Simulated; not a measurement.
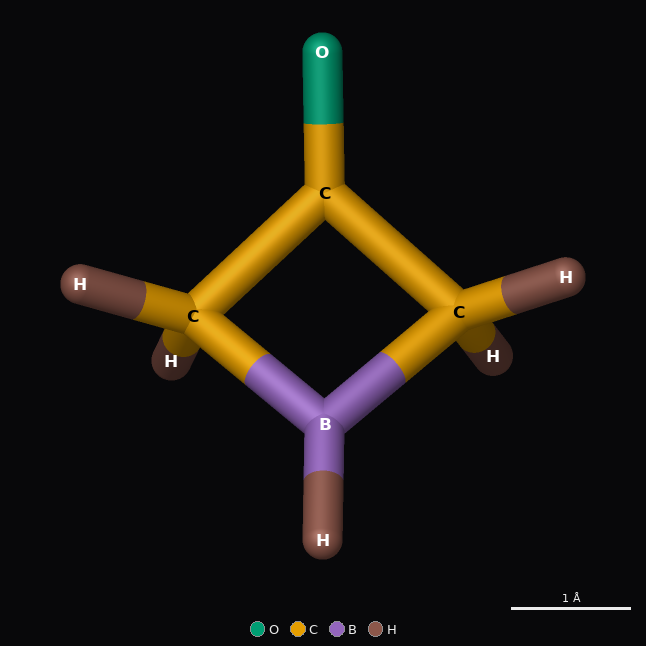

The picture shows the input geometry.

Input file:

```yaml
crystal:
  periodic: [false, false, false]
  atoms:
    - {symbol: O, position_ang: [-0.193244, 0.326466, -2.162539]}
    - {symbol: C, position_ang: [0.009348, 0.244230, -0.986409]}
    - {symbol: C, position_ang: [0.868871, -0.718512, -0.170917]}
    - {symbol: B, position_ang: [-0.239511, -0.501817, 0.934282]}
    - {symbol: C, position_ang: [-0.744926, 0.810748, 0.213993]}
    - {symbol: H, position_ang: [1.164729, -1.668195, -0.614660]}
    - {symbol: H, position_ang: [1.774018, -0.197429, 0.175389]}
    - {symbol: H, position_ang: [-0.598290, -1.119952, 1.885833]}
    - {symbol: H, position_ang: [-1.781005, 1.122089, 0.087575]}
    - {symbol: H, position_ang: [-0.176991, 1.651171, 0.640352]}
basis:
  gaussian: {orbitals: def2-SVP}
hamiltonian: {xc: {name: revPBE}}
md: {timestep: 0.5 fs, n_steps: 20, ensemble: nvt_nose_hoover, temperature: 700, initial_velocities: maxwell_boltzmann, seed: 434}
```

Command:

```sh
dft run in.yaml --threads 2 --pin off --events-out ev --progress --plain --max-ram 4352MiB
```

Result (its end):

```
mean field -5908.15472287 eV, -217.1206813745 hartree, gradient 2.3e-5 eV, S^2 0.000000; 1 other end points of the search recorded, 0 dependent functions left out
the calculation of the forces begins
reference -5908.15476124 eV, -217.1206827844 hartree; 18, 18 occupied and 77, 77 virtual orbitals, 1061 factors
md step    20: t =    10.00 fs  T =   385.6 K  F+E_penalty+E_count = -5908.15472287 eV  E_kin = 0.398727 eV  conserved = -5907.75695126 eV  (30 SCF iters)
Total energy: -5908.15476124 eV, -217.1206827844 hartree
Atom 0 at    -0.173431     0.305664    -2.158091 Å, force    -0.246772    -0.184079    -0.371765 eV/Å
Atom 1 at     0.024076     0.224120    -0.965518 Å, force    -0.230435     2.482309    -0.345625 eV/Å
Atom 2 at     0.900485    -0.717550    -0.202159 Å, force    -0.050457    -0.575813     0.698551 eV/Å
Atom 3 at    -0.222384    -0.510729     0.914895 Å, force    -0.720653     0.557310     1.212493 eV/Å
Atom 4 at    -0.816298     0.873430     0.254564 Å, force     1.420130    -2.454551    -0.951010 eV/Å
Atom 5 at     1.027614    -1.646584    -0.766482 Å, force    -0.143179    -0.736694    -0.085683 eV/Å
Atom 6 at     1.961182    -0.501014     0.074849 Å, force    -0.275743     0.613423     0.099955 eV/Å
Atom 7 at    -0.601594    -1.109101     1.931890 Å, force     0.248232     0.018835    -0.507750 eV/Å
Atom 8 at    -1.835926     1.178440     0.039183 Å, force    -0.894108    -0.246146    -0.060369 eV/Å
Atom 9 at    -0.368715     1.772953     0.672261 Å, force     0.892986     0.525406     0.311203 eV/Å
Dipole moment:     0.181031    -0.038623     0.452834 e Å
```

Self-consistency was reached.

Time and hardware: the calculation behind this (10 atoms in its input) took 27 s of wall time on 2 threads of Arm Neoverse V2. The host was shared with other jobs. The program was a development build.
